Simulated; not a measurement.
# Superlattices: CdHgTe2 by DFT and G0W0, part 2 of 3

How does the period move the gap in CdHgTe2, and do the levels of theory agree on it?

LDA, HSE06 and G0W0, plane waves, PAW. Known limits of the many-body steps: not at the basis limit; no spin-orbit coupling; coarse k mesh.

So far. Step 3 (CdHgTe2, (CdTe)1(HgTe)1 along [001]: G0W0): The gap on the mesh goes from 0.87 eV to 0.98 eV, a correction of +0.11 eV. Between the two edge states, bare exchange in place of the xc potential would open the gap by 4.83 eV, and correlation takes back 4.72 eV. Step 4 (CdHgTe2, (CdTe)1(HgTe)1 along [001]: HSE06): The gap stands +0.87 eV against LDA.

The structure was built from a prototype and need not be the compound's stable phase.

In doubt: masses and optical values from hybrid runs of this build are listed as unsure, which bears on the screening that GW takes from such a start.

## 5. CdHgTe2, (CdTe)2(HgTe)2 along [001]: LDA

This step: DFT, LDA, plane waves, PAW.

Input file input.yaml:

```yaml
crystal:
  lattice:
    - [4.547565364, 0.0, 0.0]
    - [0.0, 4.5474266935, 0.0]
    - [0.0, 0.0, 12.817015703]
  atoms:
    - { symbol: Cd, position: [0.0, 0.0, 0.0624300495] }
    - { symbol: Te, position: [0.5, 0.0, 0.186959045] }
    - { symbol: Cd, position: [0.5, 0.5, 0.3114888521] }
    - { symbol: Te, position: [0.0, 0.5, 0.4357308212] }
    - { symbol: Hg, position: [0.0, 0.0, 0.5615566916] }
    - { symbol: Te, position: [0.5, 0.0, 0.6869280275] }
    - { symbol: Hg, position: [0.5, 0.5, 0.8123115895] }
    - { symbol: Te, position: [0.0, 0.5, 0.9381553356] }
kpoints:
  mp_grid: { grid: [6, 6, 2] }
  band_path:
    path:
      - [[0.0, 0.0, 0.0], [0.5, 0.0, 0.0], [0.5, 0.5, 0.0], [0.0, 0.5, 0.0], [0.0, 0.0, 0.0], [0.0, 0.0, 0.5], [0.5, 0.0, 0.5], [0.5, 0.5, 0.5], [0.0, 0.5, 0.5], [0.0, 0.0, 0.5]]
      - [[0.5, 0.0, 0.0], [0.5, 0.0, 0.5]]
      - [[0.0, 0.5, 0.0], [0.0, 0.5, 0.5]]
      - [[0.5, 0.5, 0.0], [0.5, 0.5, 0.5]]
    npoints: 10
hamiltonian:
  xc: lda
scf:
  occupations: { method: fermi_dirac, width: 0.02 }
  n_extra_bands: 6
output:
  eigenvalues: true
  write_density: true
  write_potential: true
  elf: true
  volumetric_format: npy
```

Run with:

```bash
> dft run input.yaml --threads 3 --pin off --max-ram 92160MiB --backend cuda --events-out ev --progress --plain --runs-dir out --devices 1 --max-vram 13GiB
```

Numbers of over 12 decimals in the logs are rounded to 6 here.

What it wrote:

```text
[...]
GPUs: using 1 of 1 available (devices: 1).
[...]
GPU FFT provider: cuFFT
GPU libraries: cuBLAS 13.8.2, cuFFT 12.4.0, cuSOLVER 12.3.4
Crystal: 8 atoms, lattice volume = 265.052 Å³
Basis set: ecut = 420 eV, 5171 PW (Γ)
Bands: 78, of which v1, the nominal top of the filled ones, is band 72 counted from 1 (71 counted from 0)
Symmetry: 4 space group operations
[...]
k-points: 32 of 72
[...]
--- Band table (eV; the first three rows and the last of 32) ---
  k-point 0: bands = [... 68 lower, 6.8513, 7.9685, 8.1238, 8.1295, 8.1296, 10.1455, 10.3904, 10.5809, ... 2 higher]
  k-point 1: bands = [... 68 lower, 7.5426, 7.5428, 7.7987, 7.7989, 9.3758, 9.7842, 10.1884, 10.4385, ... 2 higher]
  k-point 2: bands = [... 68 lower, 6.8950, 6.9315, 7.6878, 8.0310, 9.2570, 10.2376, 10.4842, 10.6012, ... 2 higher]
  k-point 31: bands = [... 68 lower, 5.7356, 5.7543, 5.8119, 5.8120, 10.6219, 10.6224, 11.0494, 11.1560, ... 2 higher]
[key lines of the parts left out:]
SCF converged after 7 iterations
Free energy (F): -70591.362707 eV
Fermi energy:    8.142039 eV
```

Run time: 8.8 s. Hardware: 1 × NVIDIA H100 80GB HBM3 (shared by 6 runs) with 3 threads of AMD EPYC 7R13 (Zen 3), shared host; peak memory 1.2 GiB; 12 s of CPU time.

This step gave:

```yaml
gap: 1.60e-4 eV
valence_top_at: Γ
conduction_bottom_at: Γ
least_direct_gap: 1.60e-4 eV
```

At this level the bands touch or overlap.

Electronic bands along the path, in eV, zero at the top of the highest nominally filled band:

```tsv
point	band 69	band 70	band 71	band 72	band 73	band 74	band 75	band 76
Γ	-1.28	-0.16	-0.01	0.00	0.00	2.02	2.26	2.45
X	-0.93	-0.93	-0.86	-0.84	1.03	1.05	2.61	2.61
S	-2.19	-2.18	-2.18	-2.18	2.11	2.11	2.32	2.34
Y	-0.93	-0.93	-0.86	-0.84	1.03	1.05	2.60	2.61
Γ	-1.28	-0.16	-0.01	0.00	0.00	2.02	2.26	2.45
Z	-0.59	-0.59	-0.33	-0.33	1.25	1.65	2.06	2.31
U	-1.10	-1.06	-0.86	-0.84	1.56	1.60	2.18	2.21
R	-2.39	-2.38	-2.32	-2.32	2.49	2.49	2.92	3.03
T	-1.10	-1.06	-0.86	-0.84	1.56	1.60	2.18	2.21
Z	-0.59	-0.59	-0.33	-0.33	1.25	1.65	2.06	2.31
jump to X	-0.93	-0.93	-0.86	-0.84	1.03	1.05	2.61	2.61
U	-1.10	-1.06	-0.86	-0.84	1.56	1.60	2.18	2.21
jump to Y	-0.93	-0.93	-0.86	-0.84	1.03	1.05	2.60	2.61
T	-1.10	-1.06	-0.86	-0.84	1.56	1.60	2.18	2.21
jump to S	-2.19	-2.18	-2.18	-2.18	2.11	2.11	2.32	2.34
R	-2.39	-2.38	-2.32	-2.32	2.49	2.49	2.92	3.03
```

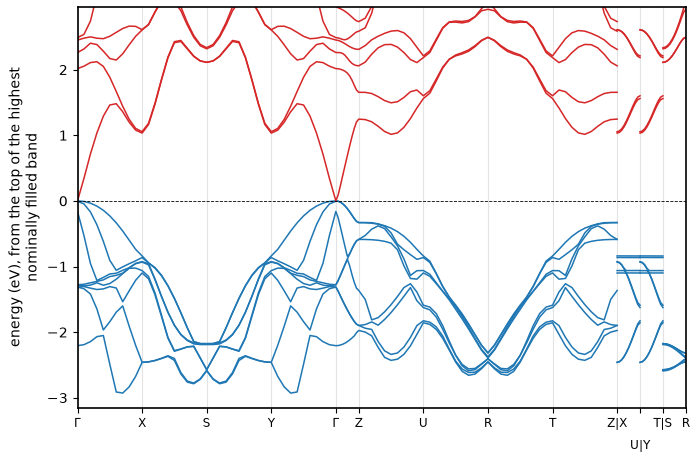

Electronic bands along the path; lines of filled and empty bands in two colours.

Symmetry: P-4m2, No. 115, tetragonal system. The conventional cell has a = 4.547 Å, b = 4.547 Å, c = 12.817 Å, α = 90.00°, β = 90.00°, γ = 90.00°. Nearest to Cd lie 4 Te at 2.78 Å. Nearest to Te lie 4 Cd at 2.78 Å. Te has 2 Cd at 2.78 Å and 2 Hg at 2.79 Å nearest. Nearest to Hg lie 4 Te at 2.78 to 2.79 Å. Te has 4 Hg at 2.78 Å nearest. It derives from CdTe. Farther neighbours and most contacts between anions are not listed.

The structure was relaxed with LDA.

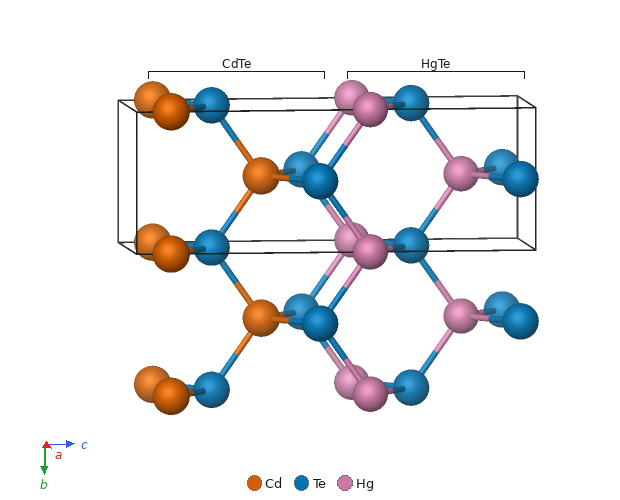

The cell of this member (cadmium orange, tellurium blue, mercury pink). 1×2×1 cells are drawn. Some periodic images of atoms are drawn too.

## 6. CdHgTe2, (CdTe)2(HgTe)2 along [001]: G0W0

This step: G0W0 on HSE06, plane waves, PAW.

Input file input.yaml:

```yaml
crystal:
  lattice:
    - [4.547565364, 0.0, 0.0]
    - [0.0, 4.5474266935, 0.0]
    - [0.0, 0.0, 12.817015703]
  atoms:
    - { symbol: Cd, position: [0.0, 0.0, 0.0624300495] }
    - { symbol: Te, position: [0.5, 0.0, 0.186959045] }
    - { symbol: Cd, position: [0.5, 0.5, 0.3114888521] }
    - { symbol: Te, position: [0.0, 0.5, 0.4357308212] }
    - { symbol: Hg, position: [0.0, 0.0, 0.5615566916] }
    - { symbol: Te, position: [0.5, 0.0, 0.6869280275] }
    - { symbol: Hg, position: [0.5, 0.5, 0.8123115895] }
    - { symbol: Te, position: [0.0, 0.5, 0.9381553356] }
kpoints:
  mp_grid: { grid: [4, 4, 2] }
hamiltonian:
  xc: hse06
scf:
  occupations: { method: fixed }
gw:
  n_empty_bands: 398
  ecut_chi: 76
  qp_bands: [v2, c2]
  qp_kpoints: band_edges
  screening: { model: contour_deformation }
```

What it wrote:

```text
GPUs: using 1 of 1 available (devices: 1).
[...]
GPU FFT provider: cuFFT
GPU libraries: cuBLAS 13.8.2, cuFFT 12.4.0, cuSOLVER 12.3.4
Crystal: 8 atoms, lattice volume = 265.052 Å³
Basis set: ecut = 420 eV, 5171 PW (Γ)
Bands: 87, of which v1, the nominal top of the filled ones, is band 72 counted from 1 (71 counted from 0)
Symmetry: 4 space group operations
[...]
k-points: 18 of 32
[...]
1    73     10.0117   -11.9336    -3.0102   -15.1758  0.7730    10.2462    10.2438  root
     1    74     10.5124   -10.6468    -3.2876   -14.1123  0.7705    10.6920    10.6904  root
[...]
16    71      5.6848   -15.9606     1.9533   -13.9713  0.7387     5.6488     5.6488  root
    16    72      5.6848   -15.9606     1.9533   -13.9713  0.7387     5.6488     5.6488  root
    16    73     10.9342    -8.9604    -3.4086   -12.4676  0.7750    11.0331    11.0327  root
    16    74     10.9345    -8.9599    -3.4087   -12.4671  0.7750    11.0334    11.0330  root
[key lines of the parts left out:]
Free energy (F): -72090.159389 eV
Fermi energy:    8.006178 eV
```

The job ended after 2.7 min (1 × NVIDIA H100 80GB HBM3 (shared by 6 runs) with 3 threads; peak memory 3.5 GiB; 3.8 min of CPU time).

This step gave:

```yaml
bands_summed: 470
rpa_eps_infinity_on_this_mesh_eigenvalues: 14.24, 15.55, 15.55
plane_waves_in_the_screening_matrix: 407
g0w0_gap_on_the_mesh: 0.9418 eV
k_of_the_valence_top: 0, 0, 0
k_of_the_conduction_bottom: 0, 0, 0
starting_gap_on_the_mesh: 0.8462 eV
least_direct_g0w0_gap_on_the_computed_points: 0.9418 eV
```

The gap on the mesh goes from 0.85 eV to 0.94 eV, a correction of +0.10 eV. Between the two edge states, bare exchange in place of the xc potential would open the gap by 4.64 eV, and correlation takes back 4.54 eV.

## 7. CdHgTe2, (CdTe)2(HgTe)2 along [001]: HSE06

This step: DFT, HSE06, plane waves, PAW.

Changes to input.yaml since step 6:

```diff
@@ -19,8 +19,5 @@
 scf:
-  occupations: { method: fixed }
-gw:
-  n_empty_bands: 398
-  ecut_chi: 76
-  qp_bands: [v2, c2]
-  qp_kpoints: band_edges
-  screening: { model: contour_deformation }
+  occupations: { method: fermi_dirac, width: 0.03 }
+  n_extra_bands: 6
+output:
+  eigenvalues: true
```

What it wrote:

```text
[...]
GPUs: using 1 of 1 available (devices: 1).
[...]
GPU FFT provider: cuFFT
GPU libraries: cuBLAS 13.8.2, cuFFT 12.4.0, cuSOLVER 12.3.4
Crystal: 8 atoms, lattice volume = 265.052 Å³
Basis set: ecut = 420 eV, 5171 PW (Γ)
Bands: 78, of which v1, the nominal top of the filled ones, is band 72 counted from 1 (71 counted from 0)
Symmetry: 4 space group operations
[...]
k-points: 18 of 32
[...]
Fermi energy:    8.444627 eV
[...]
--- Band table (eV; the first three rows and the last of 18) ---
  k-point 0: bands = [... 68 lower, 6.6408, 8.0027, 8.0028, 8.0062, 8.8523, 10.8398, 11.0806, 11.3462, ... 2 higher]
  k-point 1: bands = [... 68 lower, 7.3639, 7.3642, 7.6695, 7.6697, 10.0117, 10.5124, 10.9082, 11.1517, ... 2 higher]
  k-point 2: bands = [... 68 lower, 6.7623, 6.8152, 7.0747, 7.7586, 10.3175, 10.7694, 11.1432, 11.3877, ... 2 higher]
  k-point 17: bands = [... 68 lower, 5.4840, 5.4861, 5.5329, 5.5331, 11.3499, 11.3504, 11.7166, 11.8527, ... 2 higher]
[key lines of the parts left out:]
Free energy (F): -72090.159389 eV
```

The job ended after 29 s (1 × NVIDIA H100 80GB HBM3 (shared by 6 runs) with 3 threads; peak memory 1.9 GiB).

Numbers from this step:

```
gap                  : 0.8462 eV
valence top at       : k = Γ
conduction bottom at : k = Γ
least direct gap     : 0.8462 eV
```

The gap stands +0.85 eV against LDA.

## 8. CdHgTe2, (CdTe)3(HgTe)3 along [001]: LDA

This step: DFT, LDA, plane waves, PAW.

Input file input.yaml:

```yaml
crystal:
  lattice:
    - [4.5466295421, 0.0, 0.0]
    - [0.0, 4.5464423614, 0.0]
    - [0.0, 0.0, 19.2298975075]
  atoms:
    - { symbol: Cd, position: [0.0, 0.0, 0.0417545972] }
    - { symbol: Te, position: [0.5, 0.0, 0.1247479259] }
    - { symbol: Cd, position: [0.5, 0.5, 0.2077414009] }
    - { symbol: Te, position: [0.0, 0.5, 0.2907222891] }
    - { symbol: Cd, position: [0.0, 0.0, 0.3737079088] }
    - { symbol: Te, position: [0.5, 0.0, 0.4565354519] }
    - { symbol: Hg, position: [0.5, 0.5, 0.5404042687] }
    - { symbol: Te, position: [0.0, 0.5, 0.6240233633] }
    - { symbol: Hg, position: [0.0, 0.0, 0.7076958401] }
    - { symbol: Te, position: [0.5, 0.0, 0.7913676228] }
    - { symbol: Hg, position: [0.5, 0.5, 0.8750060816] }
    - { symbol: Te, position: [0.0, 0.5, 0.9588939357] }
kpoints:
  mp_grid: { grid: [6, 6, 2] }
  band_path:
    path:
      - [[0.0, 0.0, 0.0], [0.5, 0.0, 0.0], [0.5, 0.5, 0.0], [0.0, 0.5, 0.0], [0.0, 0.0, 0.0], [0.0, 0.0, 0.5], [0.5, 0.0, 0.5], [0.5, 0.5, 0.5], [0.0, 0.5, 0.5], [0.0, 0.0, 0.5]]
      - [[0.5, 0.0, 0.0], [0.5, 0.0, 0.5]]
      - [[0.0, 0.5, 0.0], [0.0, 0.5, 0.5]]
      - [[0.5, 0.5, 0.0], [0.5, 0.5, 0.5]]
    npoints: 10
hamiltonian:
  xc: lda
scf:
  occupations: { method: fermi_dirac, width: 0.02 }
  n_extra_bands: 8
output:
  eigenvalues: true
  write_density: true
  write_potential: true
  elf: true
  volumetric_format: npy
```

What it wrote:

```text
[...]
GPUs: using 1 of 1 available (devices: 1).
[...]
GPU FFT provider: cuFFT
GPU libraries: cuBLAS 13.8.2, cuFFT 12.4.0, cuSOLVER 12.3.4
Crystal: 12 atoms, lattice volume = 397.501 Å³
Basis set: ecut = 420 eV, 7769 PW (Γ)
Bands: 116, of which v1, the nominal top of the filled ones, is band 108 counted from 1 (107 counted from 0)
Symmetry: 4 space group operations
[...]
k-points: 32 of 72
[...]
--- Band table (eV; the first three rows and the last of 32) ---
  k-point 0: bands = [... 104 lower, 7.4184, 7.9789, 8.1293, 8.1543, 8.1545, 9.9341, 10.0816, 10.1846, ... 4 higher]
  k-point 1: bands = [... 104 lower, 7.7805, 7.7807, 8.0396, 8.0398, 8.9015, 9.3152, 10.1178, 10.3012, ... 4 higher]
  k-point 2: bands = [... 104 lower, 7.4520, 7.5153, 7.7234, 8.0576, 9.1994, 9.7352, 9.9473, 10.3893, ... 4 higher]
  k-point 31: bands = [... 104 lower, 5.8534, 5.8545, 5.8589, 5.8702, 10.3487, 10.5252, 10.5370, 10.7051, ... 4 higher]
[key lines of the parts left out:]
SCF converged after 7 iterations
Free energy (F): -105887.056158 eV
Fermi energy:    8.162071 eV
```

Run time: 14 s. Hardware: 1 × NVIDIA H100 80GB HBM3 (shared by 6 runs) with 3 threads; peak memory 1.5 GiB; 21 s of CPU time.

This step gave:

| Quantity | Value |
| --- | --- |
| gap | 2.30e-4 eV |
| valence top at | Γ |
| conduction bottom at | Γ |
| least direct gap | 2.30e-4 eV |

At this level the bands touch or overlap.

Electronic bands along the path, in eV, zero at the top of the highest nominally filled band:

```tsv
point	band 105	band 106	band 107	band 108	band 109	band 110	band 111	band 112
Γ	-0.74	-0.18	-0.03	0.00	0.00	1.78	1.93	2.03
X	-1.08	-0.88	-0.86	-0.86	1.20	1.35	1.51	1.83
S	-2.22	-2.21	-2.21	-2.18	1.98	2.23	2.30	2.30
Y	-1.08	-0.88	-0.86	-0.86	1.20	1.35	1.51	1.83
Γ	-0.74	-0.18	-0.03	0.00	0.00	1.78	1.93	2.03
Z	-0.37	-0.37	-0.11	-0.11	0.75	1.16	1.96	2.15
U	-0.93	-0.88	-0.86	-0.86	0.90	1.13	1.90	2.18
R	-2.30	-2.30	-2.30	-2.28	2.19	2.37	2.38	2.55
T	-0.93	-0.88	-0.86	-0.86	0.90	1.13	1.90	2.18
Z	-0.37	-0.37	-0.11	-0.11	0.75	1.16	1.96	2.15
jump to X	-1.08	-0.88	-0.86	-0.86	1.20	1.35	1.51	1.83
U	-0.93	-0.88	-0.86	-0.86	0.90	1.13	1.90	2.18
jump to Y	-1.08	-0.88	-0.86	-0.86	1.20	1.35	1.51	1.83
T	-0.93	-0.88	-0.86	-0.86	0.90	1.13	1.90	2.18
jump to S	-2.22	-2.21	-2.21	-2.18	1.98	2.23	2.30	2.30
R	-2.30	-2.30	-2.30	-2.28	2.19	2.37	2.38	2.55
```

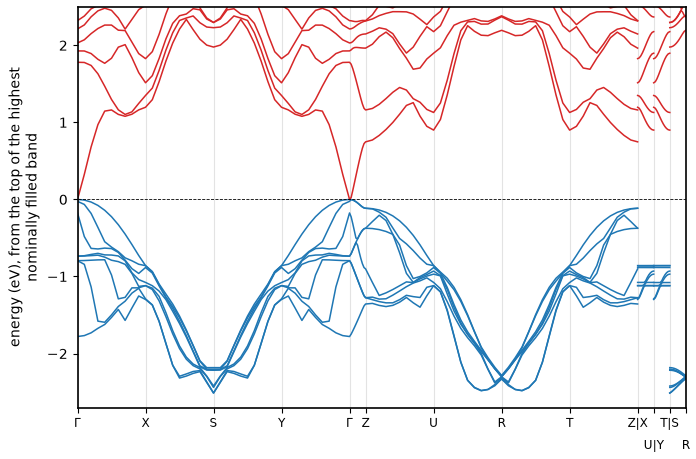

Electronic bands along the path; lines of filled and empty bands in two colours.

The cell holds 12 atoms: 3 Cd, 6 Te and 3 Hg. Cell: a = 4.547 Å, b = 4.546 Å, c = 19.230 Å, α = 90.0°, β = 90.0°, γ = 90.0°. It derives from CdTe. Regions: CdTe, 6 atoms (3 Cd and 3 Te); HgTe, 6 atoms (3 Hg and 3 Te). The structure's axis is c.

The structure was relaxed with LDA.

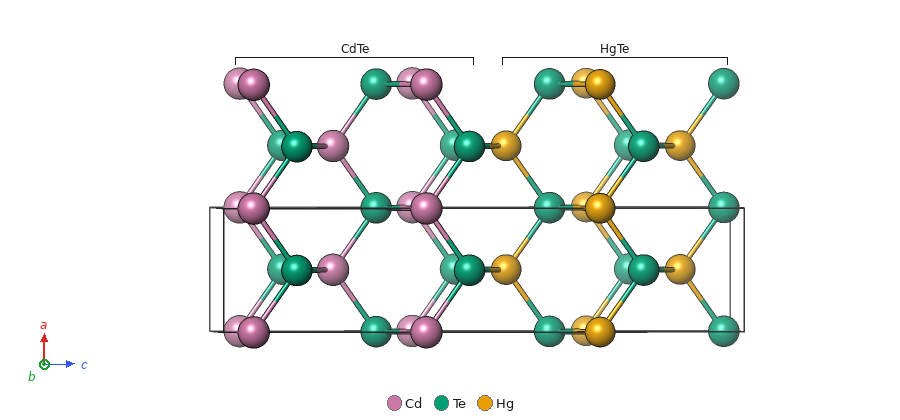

The cell of this member (cadmium pink, tellurium teal, mercury orange). 2×1×1 cells are drawn. Some periodic images of atoms are drawn too.

## 9. CdHgTe2, (CdTe)3(HgTe)3 along [001]: G0W0

This step: G0W0 on HSE06, plane waves, PAW.

Input file input.yaml:

```yaml
crystal:
  lattice:
    - [4.5466295421, 0.0, 0.0]
    - [0.0, 4.5464423614, 0.0]
    - [0.0, 0.0, 19.2298975075]
  atoms:
    - { symbol: Cd, position: [0.0, 0.0, 0.0417545972] }
    - { symbol: Te, position: [0.5, 0.0, 0.1247479259] }
    - { symbol: Cd, position: [0.5, 0.5, 0.2077414009] }
    - { symbol: Te, position: [0.0, 0.5, 0.2907222891] }
    - { symbol: Cd, position: [0.0, 0.0, 0.3737079088] }
    - { symbol: Te, position: [0.5, 0.0, 0.4565354519] }
    - { symbol: Hg, position: [0.5, 0.5, 0.5404042687] }
    - { symbol: Te, position: [0.0, 0.5, 0.6240233633] }
    - { symbol: Hg, position: [0.0, 0.0, 0.7076958401] }
    - { symbol: Te, position: [0.5, 0.0, 0.7913676228] }
    - { symbol: Hg, position: [0.5, 0.5, 0.8750060816] }
    - { symbol: Te, position: [0.0, 0.5, 0.9588939357] }
kpoints:
  mp_grid: { grid: [4, 4, 2] }
hamiltonian:
  xc: hse06
scf:
  occupations: { method: fixed }
gw:
  n_empty_bands: 598
  ecut_chi: 76
  qp_bands: [v4, c4]
  qp_kpoints: band_edges
  screening: { model: contour_deformation }
```

What it wrote:

```text
GPUs: using 1 of 1 available (devices: 1).
[...]
GPU FFT provider: cuFFT
GPU libraries: cuBLAS 13.8.2, cuFFT 12.4.0, cuSOLVER 12.3.4
Crystal: 12 atoms, lattice volume = 397.501 Å³
Basis set: ecut = 420 eV, 7769 PW (Γ)
Bands: 130, of which v1, the nominal top of the filled ones, is band 108 counted from 1 (107 counted from 0)
Symmetry: 4 space group operations
[...]
k-points: 18 of 32
[...]
0   111     10.8197   -10.0006    -3.3989   -13.5622  0.7765    10.9834    10.9824  root
     0   112     10.9356    -9.5704    -3.5032   -13.2321  0.7775    11.0952    11.0941  root
[...]
17   109     11.0480    -9.5457    -3.3922   -13.0831  0.7796    11.1940    11.1932  root
    17   110     11.2391    -8.7956    -3.4829   -12.4089  0.7797    11.3701    11.3695  root
    17   111     11.2679    -9.4975    -3.4652   -13.0998  0.7781    11.4056    11.4049  root
    17   112     11.3638    -6.1940    -3.3980    -9.5185  0.7921    11.2905    11.2902  root
[key lines of the parts left out:]
Free energy (F): -108135.255166 eV
Fermi energy:    8.036872 eV
```

Run time: 15 min. Hardware: 1 × NVIDIA H100 80GB HBM3 (shared by 6 runs) with 3 threads; peak memory 6.1 GiB.

Numbers from this step:

| Item | Value |
| --- | --- |
| bands summed | 706 |
| RPA ε∞ on this mesh (eigenvalues) | 11.65, 14.01, 14.01 |
| plane waves in the screening matrix | 599 |
| G0W0 gap on the mesh | 0.9202 eV |
| k of the valence top | 0, 0, 0 |
| k of the conduction bottom | 0, 0, 0 |
| starting gap on the mesh | 0.8009 eV |
| least direct G0W0 gap on the computed points | 0.9202 eV |

The gap on the mesh goes from 0.80 eV to 0.92 eV, a correction of +0.12 eV. Between the two edge states, bare exchange in place of the xc potential would open the gap by 4.55 eV, and correlation takes back 4.43 eV.

## 10. CdHgTe2, (CdTe)3(HgTe)3 along [001]: HSE06

This step: DFT, HSE06, plane waves, PAW.

Changes to input.yaml since step 9:

```diff
@@ -23,8 +23,5 @@
 scf:
-  occupations: { method: fixed }
-gw:
-  n_empty_bands: 598
-  ecut_chi: 76
-  qp_bands: [v4, c4]
-  qp_kpoints: band_edges
-  screening: { model: contour_deformation }
+  occupations: { method: fermi_dirac, width: 0.03 }
+  n_extra_bands: 8
+output:
+  eigenvalues: true
```

What it wrote:

```text
[...]
GPUs: using 1 of 1 available (devices: 1).
[...]
GPU FFT provider: cuFFT
GPU libraries: cuBLAS 13.8.2, cuFFT 12.4.0, cuSOLVER 12.3.4
Crystal: 12 atoms, lattice volume = 397.501 Å³
Basis set: ecut = 420 eV, 7769 PW (Γ)
Bands: 116, of which v1, the nominal top of the filled ones, is band 108 counted from 1 (107 counted from 0)
Symmetry: 4 space group operations
[...]
k-points: 18 of 32
[...]
Fermi energy:    8.451573 eV
[...]
--- Band table (eV; the first three rows and the last of 18) ---
  k-point 0: bands = [... 104 lower, 7.2496, 8.0180, 8.0366, 8.0369, 8.8378, 10.6392, 10.8197, 10.9356, ... 4 higher]
  k-point 1: bands = [... 104 lower, 7.6120, 7.6122, 7.9295, 7.9298, 9.4657, 10.0161, 10.8006, 11.0290, ... 4 higher]
  k-point 2: bands = [... 104 lower, 7.2607, 7.3738, 7.4053, 7.7983, 10.0472, 10.2217, 10.8227, 11.1788, ... 4 higher]
  k-point 17: bands = [... 104 lower, 5.5929, 5.5953, 5.5953, 5.5973, 11.0480, 11.2391, 11.2679, 11.3638, ... 4 higher]
[key lines of the parts left out:]
Free energy (F): -108135.255166 eV
```

The job ended after 53 s (1 × NVIDIA H100 80GB HBM3 (shared by 6 runs) with 3 threads; peak memory 2.8 GiB; 68 s of CPU time).

This step gave:

| Item | Value |
| --- | --- |
| gap | 0.8009 eV |
| valence top at | k = Γ |
| conduction bottom at | k = Γ |
| least direct gap | 0.8009 eV |

The gap stands +0.80 eV against LDA.

(Part 2 of 3 ends here.)

[Paths, hosts, dates, memory and timing lines, banners, echoed tables and standing remarks are left out of the program output.]

[Logs are printed without paths, hosts, clocks, repeated set-up lines and the standing remarks that a program may print on its own settings, such as how far it seeks lower states.]

[Runs of the session that timed out or met a known fault of the program may be left out.]

[Cells called generated may have been cut or substituted from an entry of the Crystallography Open Database or the Materials Project.]

[Hosts, paths, dates, database ids (printed as entryN), source tags and the programs' standing remarks are cut or masked in the printed files.]
